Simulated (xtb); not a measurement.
## Frequency calculation, with input and output: MoClOF₃ (part 1 of 2)

System: MoClOF₃, SMILES [O]=[Mo]([F])([F])([F])[Cl].
Method: GFN2-xTB (xtb 6.7.1 later snapshot).

The geometry was optimised with GFN2-xTB.

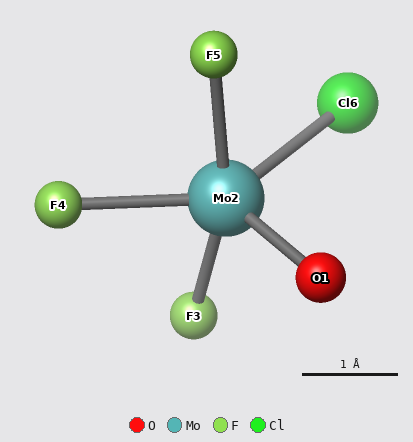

Fig. 1: The structure (ball-and-stick view, seen at a tilt; atoms are numbered from 1 in the order of the input). Sticks mark near contacts. Bond lengths as drawn: Cl–Mo 2.16 Å, F–Mo 1.76 to 1.78 Å and Mo–O 1.63 Å.

Input file (mol.xyz):
```
6

O     -0.86449     0.10002    -1.47513
Mo    -0.01844    -0.06903    -0.08734
F     -1.29787    -0.64452     0.98354
F      0.73145    -1.64007     0.30102
F      1.60040     0.33268    -0.66439
Cl    -0.10874     1.85702     0.89630
```

Hardware: 1 thread of Arm Neoverse V2, 24 GiB of memory available, shared host.

Launched with:
```bash
xtb mol.xyz --ptb --hess --raman --uhf 0 > out.txt 2> xtb.err
```

What the program printed:
```
* xtb version 6.7.1
   ID    Z sym.   atoms
    1    8 O      1
    2   42 Mo     2
    3    9 F      3-5
    4   17 Cl     6

           -------------------------------------------------
          |                Calculation Setup                |
           -------------------------------------------------

          program call               : xtb mol.xyz --ptb --hess --raman --uhf 0
          coordinate file            : mol.xyz
          omp threads                :                     1

           -------------------------------------------------
          |                 G F N 2 - x T B                 |
           -------------------------------------------------

      * Hamiltonian:
        H0-scaling (s, p, d)           1.850000    2.230000    2.230000
        zeta-weighting                 0.500000
      * Dispersion:
        s8                             2.700000
        a1                             0.520000
        a2                             5.000000
        s9                             5.000000
      * Repulsion:
        kExp                           1.500000    1.000000
        rExp                           1.000000
      * Coulomb:
        alpha                          2.000000
        third order                    shell-resolved
        anisotropic                    true
        a3                             3.000000
        a5                             4.000000
        cn-shift                       1.200000
        cn-exp                         4.000000
        max-rad                        5.000000

          ...................................................
          :                      SETUP                      :
          :.................................................:
          :  # basis functions                  36          :
          :  # atomic orbitals                  34          :
          :  # shells                           14          :
          :  # electrons                        40          :
          :  max. iterations                   250          :
          :  Hamiltonian                  GFN2-xTB          :
          :  restarted?                      false          :
          :  GBSA solvation                  false          :
          :  PC potential                    false          :
          :  electronic temp.          300.0000000     K    :
          :  accuracy                    1.0000000          :
          :  -> integral cutoff          0.2500000E+02      :
          :  -> integral neglect         0.1000000E-07      :
          :  -> SCF convergence          0.1000000E-05 Eh   :
          :  -> wf. convergence          0.1000000E-03 e    :
          :  Broyden damping             0.4000000          :
          :  net charge                          0          :
          :  unpaired electrons                  0          :
          ...................................................

 iter      E             dE          RMSdq      gap      omega  full diag
   1    -25.0845864 -0.250846E+02  0.816E+00    3.29       0.0  T
   2    -25.0743363  0.102502E-01  0.863E+00    4.37       1.0  T
   3    -25.1441479 -0.698116E-01  0.321E+00    3.83       1.0  T
   4    -25.1295812  0.145667E-01  0.222E+00    3.39       1.0  T
   5    -25.1445727 -0.149915E-01  0.393E-01    3.73       1.0  T
   6    -25.1446714 -0.986659E-04  0.201E-01    3.71       1.0  T
   7    -25.1446842 -0.128088E-04  0.129E-01    3.71       1.0  T
   8    -25.1447056 -0.214386E-04  0.810E-02    3.72       1.0  T
   9    -25.1447131 -0.745120E-05  0.672E-02    3.71       1.0  T
  10    -25.1447193 -0.625440E-05  0.392E-02    3.70       1.0  T
  11    -25.1447189  0.433376E-06  0.561E-02    3.70       1.0  T
  12    -25.1447201 -0.123496E-05  0.168E-02    3.70       2.4  T
  13    -25.1447203 -0.218953E-06  0.261E-03    3.70      15.6  T
  14    -25.1447204 -0.117811E-07  0.149E-03    3.70      27.4  T
  15    -25.1447204 -0.229258E-08  0.687E-04    3.70      59.4  T
  16    -25.1447204 -0.187200E-09  0.363E-04    3.70     112.4  T

   *** convergence criteria satisfied after 16 iterations ***

         #    Occupation            Energy/Eh            Energy/eV
      -------------------------------------------------------------
         1        2.0000           -1.1285775             -30.7102
       ...           ...                  ...                  ...
        14        2.0000           -0.5486703             -14.9301
        15        2.0000           -0.5439479             -14.8016
        16        2.0000           -0.5257830             -14.3073
        17        2.0000           -0.5255051             -14.2997
        18        2.0000           -0.5184261             -14.1071
        19        2.0000           -0.5093458             -13.8600
        20        2.0000           -0.5053141             -13.7503 (HOMO)
        21                         -0.3692513             -10.0478 (LUMO)
        22                         -0.2952251              -8.0335
        23                         -0.2882171              -7.8428
        24                         -0.2766859              -7.5290
        25                         -0.0639985              -1.7415
       ...                                ...                  ...
        34                          0.5010392              13.6340
      -------------------------------------------------------------
                  HL-Gap            0.1360628 Eh            3.7025 eV
             Fermi-level           -0.4372827 Eh          -11.8991 eV

 SCC (total)                   0 d,  0 h,  0 min,  0.005 sec
 SCC setup                      ...        0 min,  0.000 sec (  1.115%)
 Dispersion                     ...        0 min,  0.000 sec (  0.395%)
 classical contributions        ...        0 min,  0.000 sec (  0.091%)
 integral evaluation            ...        0 min,  0.001 sec ( 12.543%)
 iterations                     ...        0 min,  0.003 sec ( 64.966%)
 molecular gradient             ...        0 min,  0.001 sec ( 19.148%)
 printout                       ...        0 min,  0.000 sec (  1.567%)

         :::::::::::::::::::::::::::::::::::::::::::::::::::::
         ::                     SUMMARY                     ::
         :::::::::::::::::::::::::::::::::::::::::::::::::::::
         :: total energy             -25.093736650176 Eh    ::
         :: gradient norm              0.000145863363 Eh/a0 ::
         :: HOMO-LUMO gap              3.702458394326 eV    ::
         ::.................................................::
         :: SCC energy               -25.144719160380 Eh    ::
         :: -> isotropic ES            0.140001837348 Eh    ::
         :: -> anisotropic ES         -0.001487772284 Eh    ::
         :: -> anisotropic XC         -0.000041572356 Eh    ::
         :: -> dispersion             -0.005004828387 Eh    ::
         :: repulsion energy           0.050982510204 Eh    ::
         :: add. restraining           0.000000000000 Eh    ::
         :: total charge              -0.000000000000 e     ::
         :::::::::::::::::::::::::::::::::::::::::::::::::::::

           -------------------------------------------------
          |                Numerical Hessian                |
           -------------------------------------------------
step length          :   0.00500
SCC accuracy         :   0.30000
Hessian scale factor :   1.00000
frozen atoms in %    :   0.00000    0
RMS gradient         :   0.00015
estimated CPU  time      0.00 min
Hessian matrix computed using GFN2-xTB.

           -------------------------------------------------
          |                      P T B                      |
           -------------------------------------------------

                              @@@ @

Calculating vibrational intensities using PTB ...
estimated CPU  time      0.01 min
... done.

writing file <hessian>, containing the non-mass-weighted Hessian matrix in atomic units (Eₕ/Bohr²).

 projected vibrational frequencies (cm⁻¹)
eigval :       -0.00    -0.00    -0.00     0.00     0.00     0.00
eigval :       91.25   186.35   218.56   249.79   281.41   293.22
eigval :      328.05   340.86   461.49   518.38   568.17   951.56
           -------------------------------------------------
          |                Property Printout                |
           -------------------------------------------------

    * Orbital Energies and Occupations

         #    Occupation            Energy/Eh            Energy/eV
      -------------------------------------------------------------
         1        2.0000           -1.1285777             -30.7102
       ...           ...                  ...                  ...
         8        2.0000           -0.5834656             -15.8769
         9        2.0000           -0.5803864             -15.7931
        10        2.0000           -0.5685927             -15.4722
        11        2.0000           -0.5666345             -15.4189
        12        2.0000           -0.5620202             -15.2933
        13        2.0000           -0.5609567             -15.2644
        14        2.0000           -0.5486700             -14.9301
        15        2.0000           -0.5439480             -14.8016
        16        2.0000           -0.5257834             -14.3073
        17        2.0000           -0.5255054             -14.2997
        18        2.0000           -0.5184264             -14.1071
        19        2.0000           -0.5093460             -13.8600
        20        2.0000           -0.5053145             -13.7503 (HOMO)
        21                         -0.3692517             -10.0479 (LUMO)
        22                         -0.2952256              -8.0335
        23                         -0.2882176              -7.8428
        24                         -0.2766860              -7.5290
        25                         -0.0639987              -1.7415
        26                         -0.0496379              -1.3507
        27                         -0.0476061              -1.2954
        28                         -0.0344191              -0.9366
        29                         -0.0281111              -0.7649
        30                          0.0696030               1.8940
        31                          0.1624467               4.4204
       ...                                ...                  ...
        34                          0.5010388              13.6340
Molecule has the following symmetry elements: (sigma)
It seems to be the Cs point group
      -------------------------------------------------------------
                  HL-Gap            0.1360627 Eh            3.7025 eV
             Fermi-level           -0.4372831 Eh          -11.8991 eV
```

Time and hardware: the xtb run behind this (6 atoms in its input) took 1.1 s (wall time) on one thread of Arm Neoverse V2. The machine was shared with other jobs, which can slow a run.
